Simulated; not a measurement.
# Na on W(100): change of the work function, part 2 of 3

How does one ordered layer of Na (hollow site) change the work function of W(100), and what dipole does each adsorbate carry?

Plane-wave DFT, PBE, built-in PAW.

So far, work function, upper face (eV): step 2 (the clean slab) 4.14.

**3. Adsorbate added**

System of this step: NaW20 (Na/W(100)). The cell holds 21 atoms: 20 W and 1 Na. Its edges and angles: a = 6.320 Å, b = 6.320 Å, c = 26.768 Å, α = 90.0°, β = 90.0°, γ = 90.0°. Vacuum lies along c.

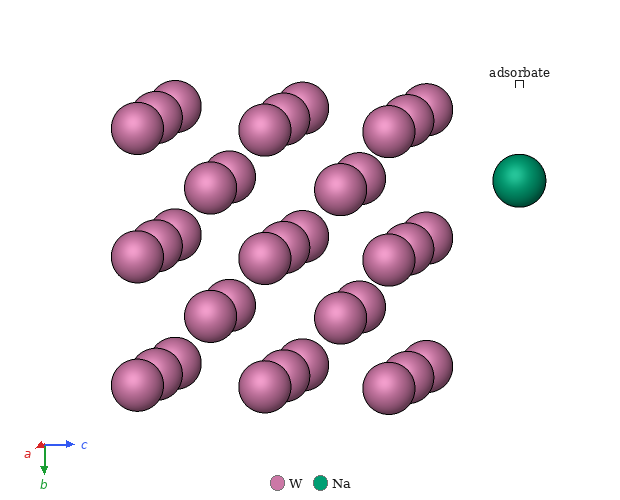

The cell of this step (tungsten pink, sodium teal). Some periodic images of atoms are drawn too.

The clean slab as it ended is repeated in the plane and the adsorbate is set on one face; the cell's size fixes the coverage, and the k-mesh shrinks with it to keep the sampling density about even. Adsorbate and upper layers relax, since the dipole depends on the height.

input.yaml reads:

```yaml
crystal:
  lattice:
    - [6.32, 0.0, 0.0]
    - [0.0, 6.32, 0.0]
    - [0.0, 0.0, 26.7681334225]
  atoms:
    - { symbol: W, position: [0.0, 0.0, 0.3362206792] }
    - { symbol: W, position: [0.25, 0.25, 0.3952460873] }
    - { symbol: W, position: [0.0, 0.0, 0.4542404349] }
    - { symbol: W, position: [0.25, 0.25, 0.5156798089] }
    - { symbol: W, position: [0.0, 0.0, 0.569117244] }
    - { symbol: W, position: [0.0, 0.5, 0.3362206792] }
    - { symbol: W, position: [0.25, 0.75, 0.3952460873] }
    - { symbol: W, position: [0.0, 0.5, 0.4542404349] }
    - { symbol: W, position: [0.25, 0.75, 0.5156798089] }
    - { symbol: W, position: [0.0, 0.5, 0.569117244] }
    - { symbol: W, position: [0.5, 0.0, 0.3362206792] }
    - { symbol: W, position: [0.75, 0.25, 0.3952460873] }
    - { symbol: W, position: [0.5, 0.0, 0.4542404349] }
    - { symbol: W, position: [0.75, 0.25, 0.5156798089] }
    - { symbol: W, position: [0.5, 0.0, 0.569117244] }
    - { symbol: W, position: [0.5, 0.5, 0.3362206792] }
    - { symbol: W, position: [0.75, 0.75, 0.3952460873] }
    - { symbol: W, position: [0.5, 0.5, 0.4542404349] }
    - { symbol: W, position: [0.75, 0.75, 0.5156798089] }
    - { symbol: W, position: [0.5, 0.5, 0.569117244] }
    - { symbol: Na, position: [0.25, 0.25, 0.6637793208] }
kpoints:
  mp_grid: { grid: [6, 6, 1] }
hamiltonian:
  xc: pbe
scf:
  occupations: { method: fermi_dirac, width: 0.1 }
  convergence: { dr2_threshold: 1.0e-08 }
efield:
  axis: 3
  dipole_correction: true
  ramp_position: 0.97
  ramp_width: 0.06
relax:
  f_tol: 0.02
  max_steps: 60
  constraints: [{ sites: [0, 1, 5, 6, 10, 11, 15, 16] }]
output:
  dos: { projected: true, e_range: [-8, 4] }
  write_potential: true
  write_density: true
  volumetric_format: npy
  elf: true
```

Run with:

```bash
dft run input.yaml --threads 4 --pin off --max-ram 6144MiB --backend cpu --events-out ev --progress --plain --runs-dir out
```

Numbers of over 12 decimals in the logs are rounded to 6 here.

What it wrote:

```text
[...]
Crystal: 21 atoms, lattice volume = 1069.183 Å³
Basis set: ecut = 420 eV, 20901 PW (Γ), exchange–correlation on 90×90×360 points (8 copies of the dense FFT grid, shifted against one another)
Bands: 174, of which v1, the nominal top of the filled ones, is band 145 counted from 1 (144 counted from 0)
Symmetry: 8 space group operations
[...]
k-points: 10 of 36
[...]
SCF iter   1: F=—  HF=-209163.357302 eV  |F-HF|=—  |Δ(HF+E_count)|=         —  Δρ=5.98e-3  dr2=2.07e0  ethr=1.77e-3  p=0.564 e·Å  D=9.55e-2 V/Å  ΔV_dip=-2.56 eV  dr2_dipole=5.63e-1  V_vac-E_F(+/−)=1.85/4.40 eV  ⟨swp⟩=10.1  Hψ=8568  notcnv=0  defer=2
[...]
SCF iter  10: F=-209163.219739 eV  HF=-209163.219739 eV  |F-HF|=4.95e-10  |Δ(HF+E_count)|=   2.45e-8  Δρ=4.15e-7  dr2=7.58e-9  ethr=3.46e-12  p=0.400 e·Å  D=6.76e-2 V/Å  ΔV_dip=-1.81 eV  dr2_dipole=7.78e-10  V_vac-E_F(+/−)=2.43/4.24 eV  ⟨swp⟩=12.9  Hψ=13531  notcnv=0
SCF 1 converged in 10 iterations: F = -209163.219739 eV  dr2 = 7.58e-9
[...]
relax step   1: F+E_penalty+E_count = -209163.21973930 eV  Δ(F+E_penalty+E_count) = +0.000e0 eV  max|allowed force component| = 1.759e-1 eV/Å  Δτ_max = 0.0000 Å  (10 SCF iters, accepted)
[...]
iter 1 solved again at ethr=6.54e-5 eV; its pass at ethr=3.10e-3 eV (dr2=1.89e-1 eV) is discarded
[...]
SCF iter   8: F=-209163.230483 eV  HF=-209163.230483 eV  |F-HF|=1.82e-8  |Δ(HF+E_count)|=   6.85e-8  Δρ=7.89e-7  dr2=9.96e-9  ethr=3.46e-12  p=0.384 e·Å  D=6.50e-2 V/Å  ΔV_dip=-1.74 eV  dr2_dipole=2.57e-10  V_vac-E_F(+/−)=2.50/4.24 eV  ⟨swp⟩=13.0  Hψ=14314  notcnv=0
SCF 2 converged in 8 iterations: F = -209163.230483 eV  dr2 = 9.96e-9
[...]
relax step   2: F+E_penalty+E_count = -209163.23048276 eV  Δ(F+E_penalty+E_count) = -1.074e-2 eV  max|allowed force component| = 2.913e-1 eV/Å  Δτ_max = 0.0383 Å  (8 SCF iters, accepted)
SCF iter   1: F=—  HF=-209163.251279 eV  |F-HF|=—  |Δ(HF+E_count)|=         —  Δρ=1.23e-3  dr2=1.28e-1  ethr=3.61e-4  p=0.384 e·Å  D=6.50e-2 V/Å  ΔV_dip=-1.74 eV  dr2_dipole=3.74e-2  V_vac-E_F(+/−)=2.51/4.25 eV  ⟨swp⟩=3.1  Hψ=2799  notcnv=0
[...]
SCF iter   8: F=-209163.247382 eV  HF=-209163.247382 eV  |F-HF|=6.69e-9  |Δ(HF+E_count)|=   2.24e-8  Δρ=4.92e-7  dr2=4.11e-9  ethr=3.46e-12  p=0.373 e·Å  D=6.32e-2 V/Å  ΔV_dip=-1.69 eV  dr2_dipole=4.20e-12  V_vac-E_F(+/−)=2.55/4.24 eV  ⟨swp⟩=12.2  Hψ=13460  notcnv=0
SCF 3 converged in 8 iterations: F = -209163.247382 eV  dr2 = 4.11e-9
[...]
relax step   3: F+E_penalty+E_count = -209163.24738238 eV  Δ(F+E_penalty+E_count) = -1.690e-2 eV  max|allowed force component| = 2.367e-1 eV/Å  Δτ_max = 0.0465 Å  (8 SCF iters, accepted)
[... from here on, the SCF cycles and remarks between the steps are left out ...]
relax step   4: F+E_penalty+E_count = -209163.29588059 eV  Δ(F+E_penalty+E_count) = -4.850e-2 eV  max|allowed force component| = 2.153e-1 eV/Å  Δτ_max = 0.1973 Å  (10 SCF iters, accepted)
relax step   5: F+E_penalty+E_count = -209163.25473137 eV  Δ(F+E_penalty+E_count) = +4.115e-2 eV  max|allowed force component| = 5.831e-1 eV/Å  Δτ_max = 0.1789 Å  (10 SCF iters, rejected (line search))
relax step   6: F+E_penalty+E_count = -209163.33129057 eV  Δ(F+E_penalty+E_count) = -3.541e-2 eV  max|allowed force component| = 2.064e-1 eV/Å  Δτ_max = 0.0454 Å  (10 SCF iters, accepted)
relax step   7: F+E_penalty+E_count = -209163.29830673 eV  Δ(F+E_penalty+E_count) = +3.298e-2 eV  max|allowed force component| = 2.921e-1 eV/Å  Δτ_max = 0.0975 Å  (10 SCF iters, rejected (line search))
relax step   8: F+E_penalty+E_count = -209163.33534603 eV  Δ(F+E_penalty+E_count) = -4.055e-3 eV  max|allowed force component| = 4.422e-1 eV/Å  Δτ_max = 0.0487 Å  (10 SCF iters, accepted)
relax step   9: F+E_penalty+E_count = -209163.34690042 eV  Δ(F+E_penalty+E_count) = -1.155e-2 eV  max|allowed force component| = 1.144e-1 eV/Å  Δτ_max = 0.0393 Å  (8 SCF iters, accepted)
relax step  10: F+E_penalty+E_count = -209163.34936359 eV  Δ(F+E_penalty+E_count) = -2.463e-3 eV  max|allowed force component| = 2.630e-2 eV/Å  Δτ_max = 0.0115 Å  (8 SCF iters, accepted)
SCF iter   1: F=—  HF=-209163.349899 eV  |F-HF|=—  |Δ(HF+E_count)|=         —  Δρ=5.49e-5  dr2=9.46e-5  ethr=1.32e-6  p=0.317 e·Å  D=5.37e-2 V/Å  ΔV_dip=-1.44 eV  dr2_dipole=6.04e-9  V_vac-E_F(+/−)=2.80/4.23 eV  ⟨swp⟩=2.0  Hψ=2256  notcnv=0
[...]
SCF iter   6: F=-209163.349408 eV  HF=-209163.349408 eV  |F-HF|=3.49e-9  |Δ(HF+E_count)|=   1.02e-8  Δρ=2.80e-7  dr2=1.88e-9  ethr=3.46e-12  p=0.317 e·Å  D=5.37e-2 V/Å  ΔV_dip=-1.44 eV  dr2_dipole=4.71e-11  V_vac-E_F(+/−)=2.79/4.23 eV  ⟨swp⟩=11.1  Hψ=12686  notcnv=0
SCF 11 converged in 6 iterations: F = -209163.349408 eV  dr2 = 1.88e-9
relax step  11: F+E_penalty+E_count = -209163.34940768 eV  Δ(F+E_penalty+E_count) = -4.409e-5 eV  max|allowed force component| = 2.099e-3 eV/Å  Δτ_max = 0.0009 Å  (6 SCF iters, accepted)
NSCF: frozen V_eff on 10 k-points
[...]
SCF converged after 6 iterations
Free energy (F): -209163.349408 eV
[...]
Internal energy: -209162.665158 eV  (E = F + TS)
E sigma→0 (E₀):  -209163.007283 eV
Entropy (-TS):   -0.684249 eV (-32.583 meV/atom)
Fermi energy:    4.414167 eV
Dipole field:    D = 0.053709 V/Å  (p = 0.317350 e·Å, saw-weighted, corrected)
Work function:   Φ+ = 2.7948 eV   Φ− = 4.2325 eV
[...]
--- Forces (eV/Å), atoms counted from 1 ---
  atom   1  W     -0.04364068    -0.04364068     1.29537148
  atom   2  W     -0.00000000     0.00000000    -1.10557217
  atom   3  W     -0.00000164    -0.00000164    -0.00097210
  atom   4  W      0.00000000    -0.00000000     0.00149709
  atom   5  W     -0.00039191    -0.00039191    -0.00098873
  atom   6  W     -0.04364068     0.04364068     1.29537148
  atom   7  W     -0.00000000     0.00000000    -1.32265963
  atom   8  W     -0.00000164     0.00000164    -0.00097210
  atom   9  W     -0.00000000     0.00000000     0.00209887
  atom  10  W     -0.00039191     0.00039191    -0.00098873
  atom  11  W      0.04364068    -0.04364068     1.29537148
  atom  12  W     -0.00000000    -0.00000000    -1.32265963
  atom  13  W      0.00000164    -0.00000164    -0.00097210
  atom  14  W      0.00000000     0.00000000     0.00209887
  atom  15  W      0.00039191    -0.00039191    -0.00098873
  atom  16  W      0.04364068     0.04364068     1.29537148
  atom  17  W     -0.00000000    -0.00000000    -1.43226322
  atom  18  W      0.00000164     0.00000164    -0.00097210
  atom  19  W      0.00000000     0.00000000     0.00192171
  atom  20  W      0.00039191     0.00039191    -0.00098873
  atom  21  Na     0.00000000     0.00000000     0.00197159
  max |Σ_I F_I| component: 7.61e-5 eV/Å
--- Band table (eV; the first three rows and the last of 10) ---
  k-point 0: bands = [... 141 lower, 4.3642, 4.4381, 4.4381, 4.5117, 4.5800, 4.5800, 4.6966, 5.2818, ... 25 higher]
  k-point 1: bands = [... 141 lower, 4.2186, 4.3406, 4.4415, 4.5526, 4.5629, 4.8433, 4.9452, 5.1254, ... 25 higher]
  k-point 2: bands = [... 141 lower, 4.2412, 4.3073, 4.4519, 4.6724, 4.6943, 4.7030, 4.7537, 4.8837, ... 25 higher]
  k-point 9: bands = [... 141 lower, 4.0536, 4.1965, 4.2017, 4.2017, 4.2031, 4.2237, 4.2727, 4.3318, ... 25 higher]
--- Relaxed structure (11 steps of the walk, 9 accepted, 0 SCFs on fresh bases) ---
  F+E_penalty+E_count = -209163.34940768 eV   max|allowed force component| = 2.099e-3 eV/Å
  atoms:
    - { symbol: W, position: [0.0, 0.0, 0.3362206792] }
    - { symbol: W, position: [0.250000, 0.250000, 0.3952460873] }
    - { symbol: W, position: [0.00317425, 0.00317425, 0.454689] }
    - { symbol: W, position: [0.250000, 0.250000, 0.519720] }
    - { symbol: W, position: [-0.023372, -0.023372, 0.570456] }
    - { symbol: W, position: [0.0, 0.500000, 0.3362206792] }
    - { symbol: W, position: [0.250000, 0.75, 0.3952460873] }
    - { symbol: W, position: [0.00317425, 0.496826, 0.454689] }
    - { symbol: W, position: [0.250000, 0.75, 0.515126] }
    - { symbol: W, position: [-0.023372, 0.523372, 0.570456] }
    - { symbol: W, position: [0.500000, 0.0, 0.3362206792] }
    - { symbol: W, position: [0.75, 0.250000, 0.3952460873] }
    - { symbol: W, position: [0.496826, 0.00317425, 0.454689] }
    - { symbol: W, position: [0.75, 0.250000, 0.515126] }
    - { symbol: W, position: [0.523372, -0.023372, 0.570456] }
    - { symbol: W, position: [0.500000, 0.500000, 0.3362206792] }
    - { symbol: W, position: [0.75, 0.75, 0.3952460873] }
    - { symbol: W, position: [0.496826, 0.496826, 0.454689] }
    - { symbol: W, position: [0.75, 0.75, 0.510920] }
    - { symbol: W, position: [0.523372, 0.523372, 0.570456] }
    - { symbol: Na, position: [0.250000, 0.250000, 0.653944] }
```

It took 12 min on 4 threads of Arm Neoverse V1, shared host; peak memory 4.4 GiB.

Relaxation path:

| step | energy less that of the first step (eV) | largest force component (eV/Å) |
| --- | --- | --- |
| 1 | 0.0000 | 0.1759 |
| 2 | -0.0107 | 0.2913 |
| 3 | -0.0276 | 0.2367 |
| 4 | -0.0761 | 0.2153 |
| 5 | -0.0350 | 0.5831 |
| 6 | -0.1116 | 0.2064 |
| 7 | -0.0786 | 0.2921 |
| 8 | -0.1156 | 0.4422 |
| 9 | -0.1272 | 0.1144 |
| 10 | -0.1296 | 0.0263 |
| 11 | -0.1297 | 0.0021 |

Relaxation steps 5, 7 were tried and not accepted.

Forces are held to the 8 operations that the run works with; a distortion that breaks them can't arise in this run.

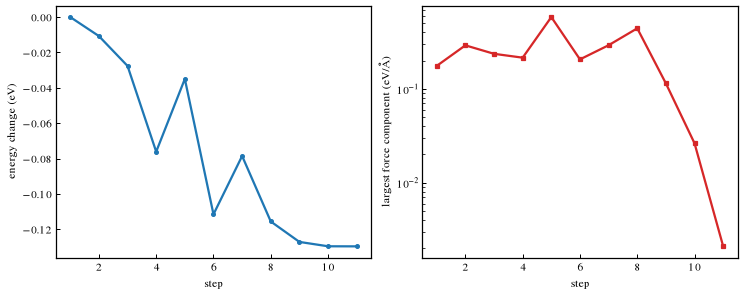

Energy and largest force along the relaxation.

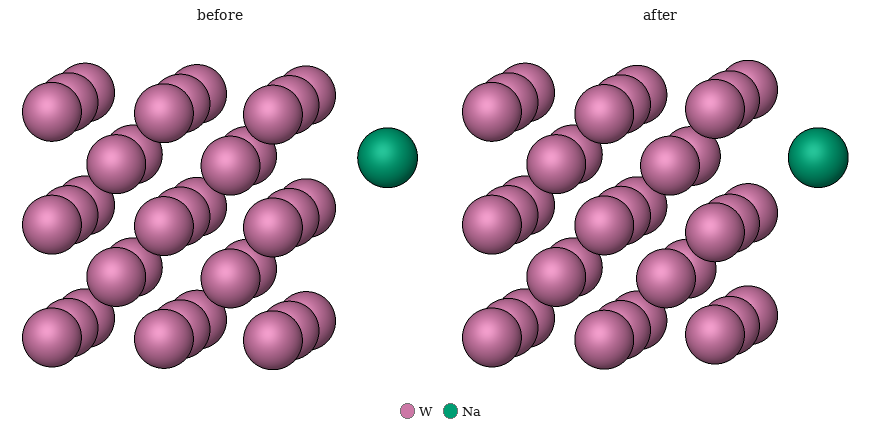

The structure before and after the relaxation, drawn at the same scale.

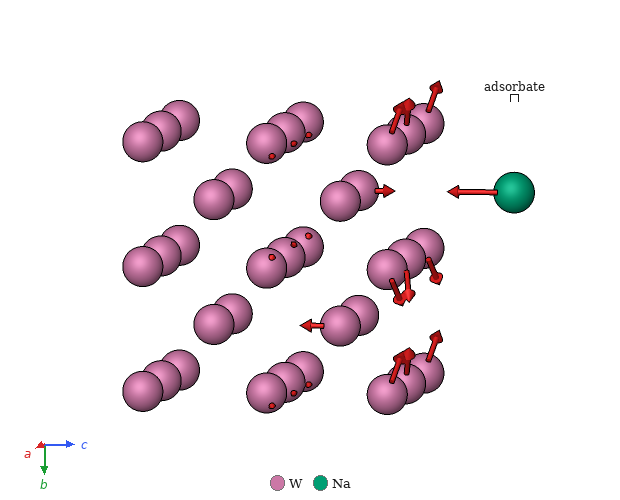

Displacements in the relaxation, exaggerated; the longest in the cell stands for 0.26 Å. Some periodic images of atoms are drawn too.

The atoms that moved most (Å):

| atom | dx | dy | dz | length |
| --- | --- | --- | --- | --- |
| Na21 | 0.000 | 0.000 | -0.263 | 0.263 |
| W20 | 0.148 | 0.148 | 0.036 | 0.212 |
| W15 | 0.148 | -0.148 | 0.036 | 0.212 |
| W10 | -0.148 | 0.148 | 0.036 | 0.212 |
| W5 | -0.148 | -0.148 | 0.036 | 0.212 |
| W19 | 0.000 | 0.000 | -0.127 | 0.127 |
| W4 | 0.000 | 0.000 | 0.108 | 0.108 |
| W18 | -0.020 | -0.020 | 0.012 | 0.031 |

The relaxed structure:

```
W Na
1.0
     6.32000    0.00000    0.00000
     0.00000    6.32000    0.00000
     0.00000    0.00000   26.76813
W Na
20 1
Direct
  0.00000 0.00000 0.33622
  0.25000 0.25000 0.39525
  0.00317 0.00317 0.45469
  0.25000 0.25000 0.51972
  0.97663 0.97663 0.57046
  0.00000 0.50000 0.33622
  0.25000 0.75000 0.39525
  0.00317 0.49683 0.45469
  0.25000 0.75000 0.51513
  0.97663 0.52337 0.57046
  0.50000 0.00000 0.33622
  0.75000 0.25000 0.39525
  0.49683 0.00317 0.45469
  0.75000 0.25000 0.51513
  0.52337 0.97663 0.57046
  0.50000 0.50000 0.33622
  0.75000 0.75000 0.39525
  0.49683 0.49683 0.45469
  0.75000 0.75000 0.51092
  0.52337 0.52337 0.57046
  0.25000 0.25000 0.65394
```

This step gave:

| Property | Result |
| --- | --- |
| energy at zero smearing | -209163.0073 eV |
| work function, upper face | 2.795 eV |
| work function, lower face | 4.232 eV |
| dipole along the normal | 0.3174 e·Å |
| step between the vacuum levels | -1.438 eV |

Running mean over 1.58 Å of the planar mean; the ramp of the sawtooth is left out. The electron's electrostatic potential energy less the Fermi level by z:

| z (Å) | electron's electrostatic potential energy less the Fermi level (eV) |
| --- | --- |
| 4 | 4.23 |
| 6 | 4.14 |
| 8 | -2.58 |
| 10 | -12.3 |
| 12 | -12.5 |
| 14 | -13.0 |
| 16 | -5.67 |
| 18 | 1.76 |
| 20 | 2.77 |
| 22 | 2.79 |

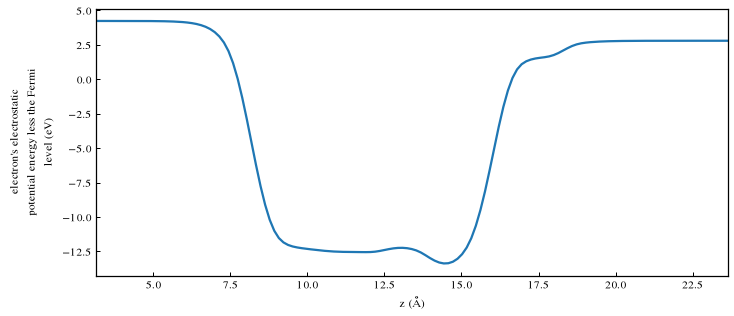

Electron's electrostatic potential energy less the Fermi level against z.

[end of part 2 of 3]

[Logs are printed without paths, hosts, clocks, repeated set-up lines and the standing remarks that a program may print on its own settings, such as how far it seeks lower states.]

[Hosts, paths, dates, database ids (printed as entryN), source tags and the programs' standing remarks are cut or masked in the printed files.]

[Maps of the electrostatic potential energy from the program leave out the sawtooth potential of an applied field or a dipole correction, so their vacuum need not be flat; planar profiles and work functions include it.]
